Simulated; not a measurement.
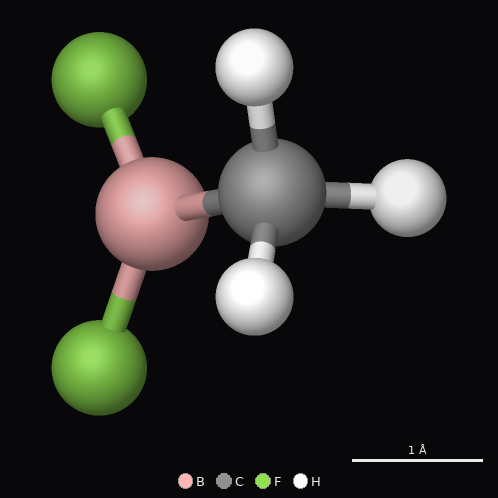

A ball-and-stick model of a molecule.

Which formula does it have?

Answer. CH₃BF₂, 7 atoms: 1 carbon, 3 hydrogen, 1 boron and 2 fluorine.

How many bonds of each kind are drawn?

Answer. 3 C–H, 2 B–F, 1 C–B. Sticks follow a distance rule.

More results for the same structure follow; atom numbers are the same in all pictures, views and colours differ. Computed geometry: PBE0-D4/def2-TZVP optimisation.

### Geometry

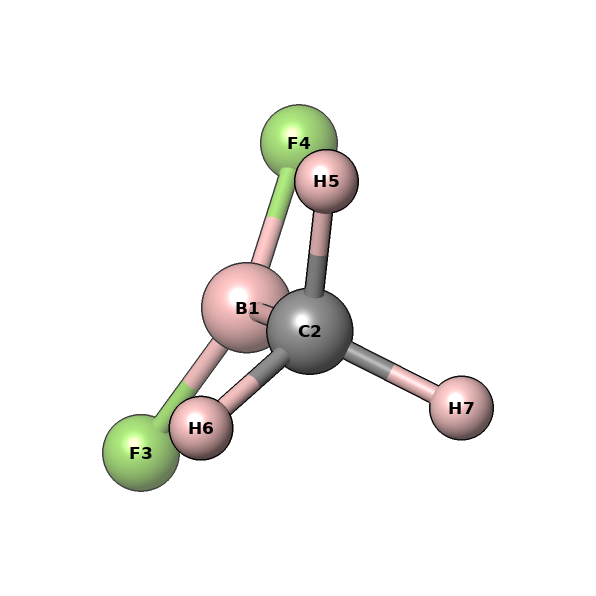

B1 lies behind C2. The molecule seen a little off the C2–B1 bond, C2 in front. Depth is shown by fading: the farther an atom, the more it takes the colour of the background.

What is the torsion angle H5–C2–B1–F3? The sign is positive where the front bond must turn clockwise to cover the back bond.

Answer. −153°, antiperiplanar (anti).

### Vibrations

Harmonic vibrations computed with RKS PBE0-D4/def2-TZVP at a stationary point of the same level.

How many vibrational modes are there, and where do they lie?

Answer. 15 modes: 26, 334, 469, 492, 789, 882, 916, 1278, 1390, 1393, 1462, 1463, 3052, 3124, 3162 cm⁻¹.

### Charges

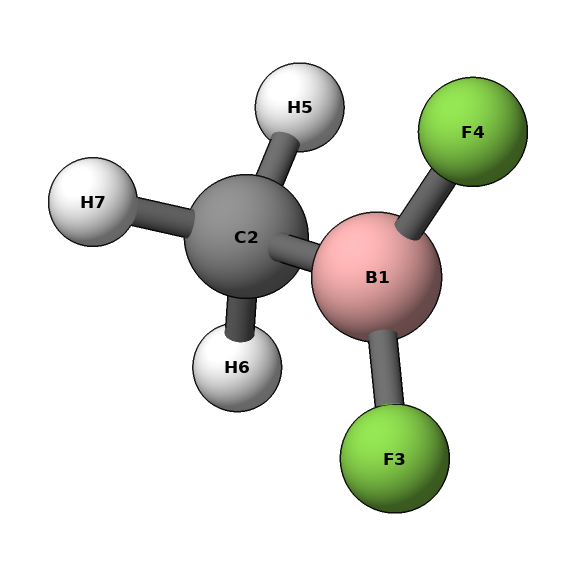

The questions are on Mulliken charges. Level of theory: RKS PBE0-D4/def2-TZVP.

Which atom carries the highest charge (most positive or least negative)?

Answer. B1 (0.50 e).

And the lowest?

Answer. C2 (−0.47 e).

Give the Mulliken charges atom by atom.

```tsv
atom	value (e)
B1	0.50
C2	−0.47
F3	−0.24
F4	−0.24
H5	0.15
H6	0.15
H7	0.15
```

### Electronic properties

Properties computed with RKS BHLYP-D4/def2-TZVPP.

Estimate the dispersion correction.

Answer. −8.5 kJ/mol.

Mulliken values depend strongly on the basis set and can even reverse the polarity of a bond.

Wall-clock times with 7 atoms in the input: BHLYP-D4/def2-TZVPP, 1.1 s; PBE0-D4/def2-TZVP relaxation, 9.5 s; PBE0-D4/def2-TZVP vibrational analysis, 37 s. They ran on 4 threads of Intel Xeon at 2.7 GHz. Launch command: `dft run in.yaml --threads 4 --pin off --events-out ev --progress --plain --max-ram 9574MiB`. This isn't a like-for-like benchmark. The hosts were shared, and the program was a development build.
